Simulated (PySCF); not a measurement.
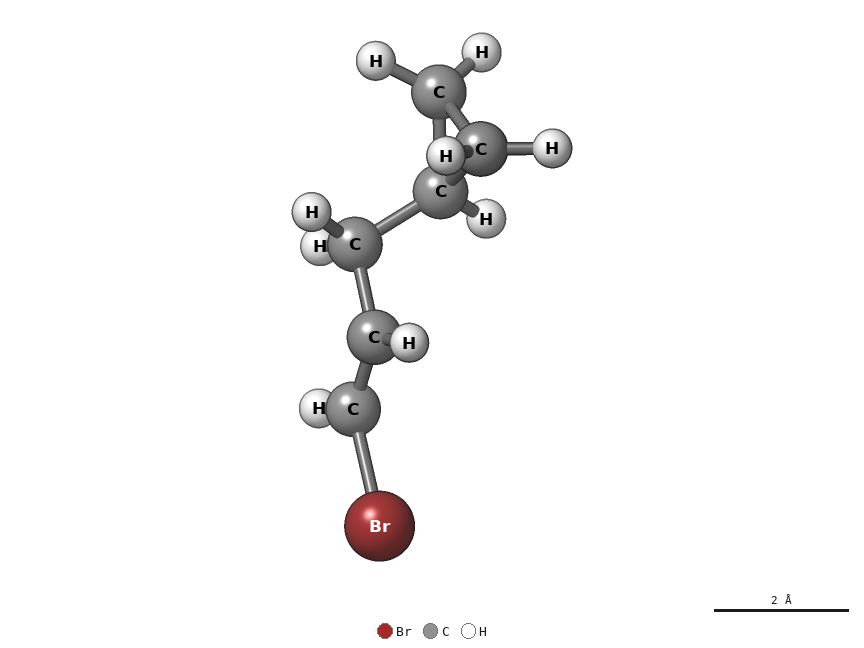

The picture shows a molecular structure as a ball-and-stick model. Every bond is drawn as one stick, whatever its order.

Computed geometry: GFN2-xTB optimisation. No frequency run is at hand to confirm it as a minimum.

**What is the molecular formula?**

C₆H₉Br, 16 atoms: 6 carbon, 9 hydrogen and 1 bromine.

**Name some functional groups or characteristic bonds that it holds.**

Among them: alkene, C–Br bond.

**Give a SMILES string for it.**

Br/C=C/CC1CC1

**How many bonds of each kind are drawn?**

9 C–H, 6 C–C, 1 C–Br.

More results for the same structure follow; atom numbers are the same in all pictures, views and colours differ.

Symmetry

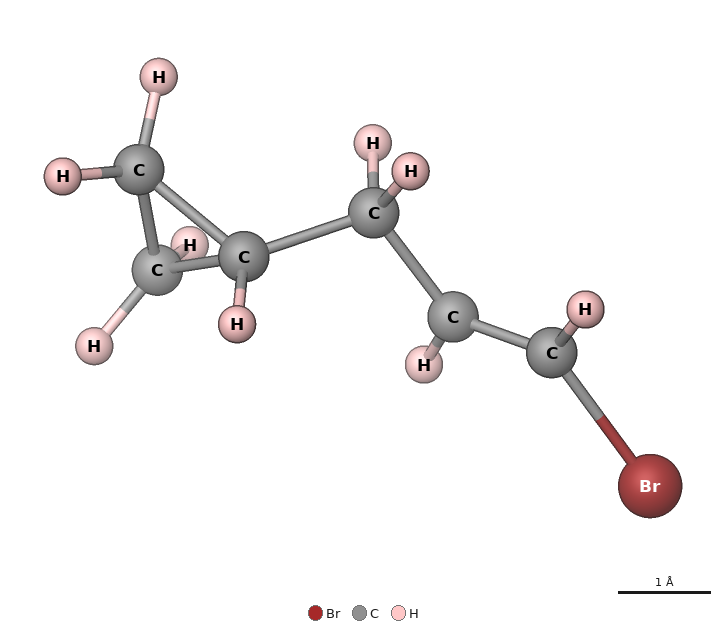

Depth is shown by fading: the farther an atom, the more it takes the colour of the background. No frequency run is at hand to confirm it as a minimum. Masses are those of the most abundant isotopes; constants are for the rigid equilibrium geometry.

**Classify the rotor and give the rotational constants (GHz).**

An asymmetric top (C1): A = 8.18, B = 0.492, C = 0.477 GHz. Ray's parameter κ is −1.00, close to the prolate limit.

Ring current

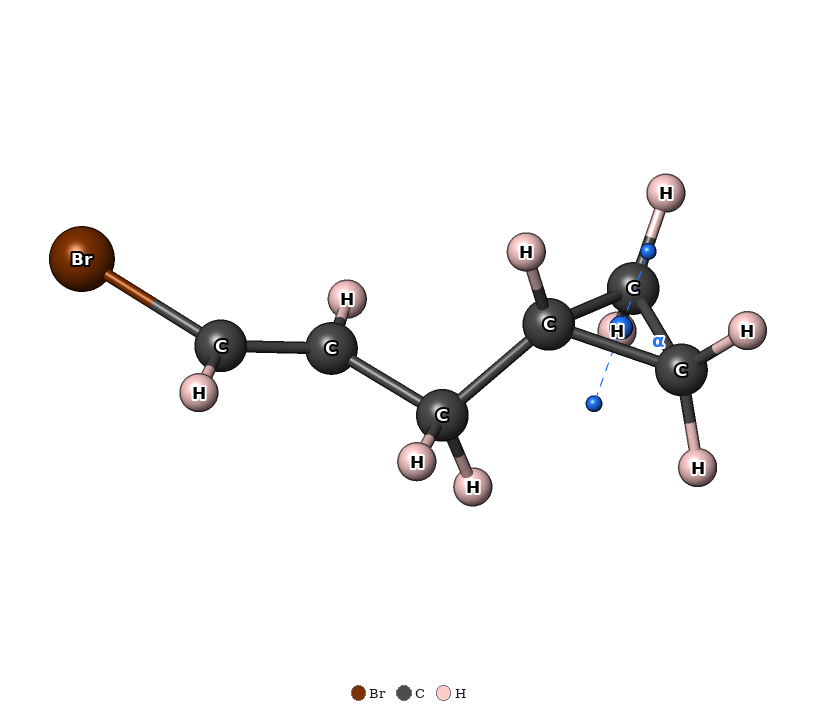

The small points mark where nucleus-independent chemical shifts (NICS) were computed: at the centre of each lettered ring and 1 Å above and below it. No frequency run is at hand to confirm it as a minimum. Level of theory: GIAO PBE0/pcSseg-1 NMR shielding, non-relativistic, gas phase (PySCF 2.14.0).

Give NICS(0), NICS(1) and the out-of-plane component NICS(1)zz for each ring (means of the two sides).

| ring | members | NICS(0) | NICS(1) | NICS(1)zz |
| --- | --- | --- | --- | --- |
| α | C3 | −43.9 | −8.7 | −22.3 |

Values in ppm.

Quadrupole coupling

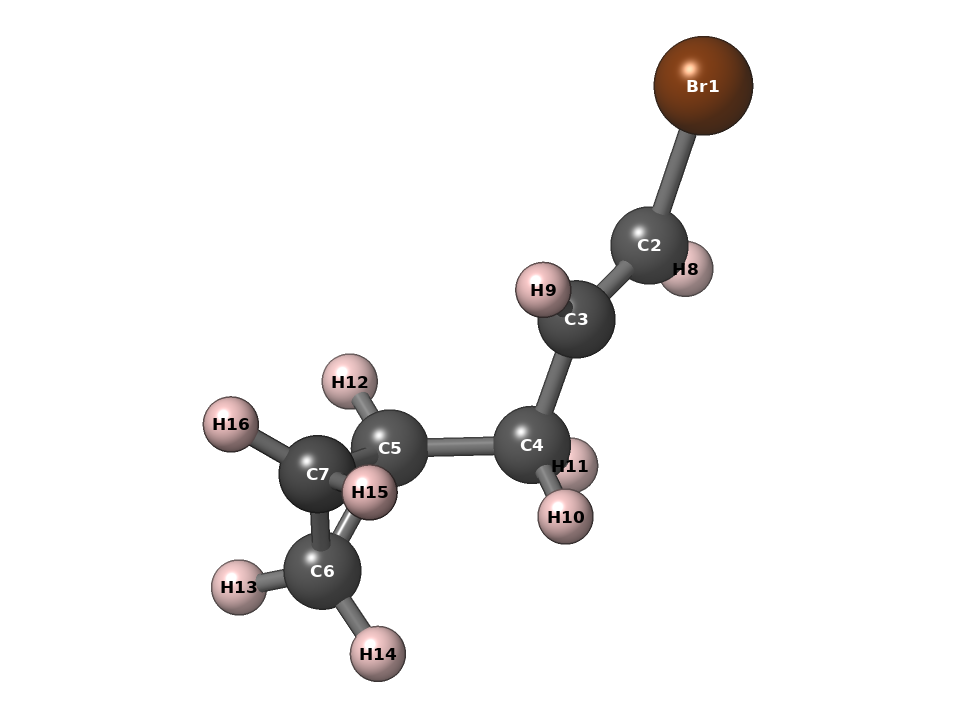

No frequency run is at hand to confirm it as a minimum. Electric field gradients from the ground-state density, PBE0/pcSseg-1 (PySCF 2.14.0), non-relativistic apart from any core potentials.

Give the largest field-gradient component, the quadrupole coupling constant and the asymmetry for 79Br at Br1 (Q = 313 mb), 2H at H8 (Q = 2.86 mb), 2H at H9 (Q = 2.86 mb).

```csv
atom,V_zz (a.u.),e²qQ/h (MHz),η
Br1,7.641,562.0,0.07
H8,0.329,0.221,0.09
H9,0.323,0.217,0.06
```

Electronic properties

No frequency run is at hand to confirm it as a minimum. Properties computed with PBE0/pcSseg-1, gas phase (PySCF 2.14.0).

Computed properties:

- dipole moment: 2.08 D
- HOMO energy (Kohn–Sham orbital): −7.05 eV
- LUMO energy (Kohn–Sham orbital): 0.01 eV
- HOMO–LUMO gap: 7.06 eV

The geometry is semi-empirical. Around Br such bond lengths and angles can be off by a tenth of an ångström or more and by several degrees, and values that hang on the shape move with them.

The PBE0/pcSseg-1 NMR shielding run behind this (16 atoms in its input) took 46 s of wall time on one thread (processor not recorded).
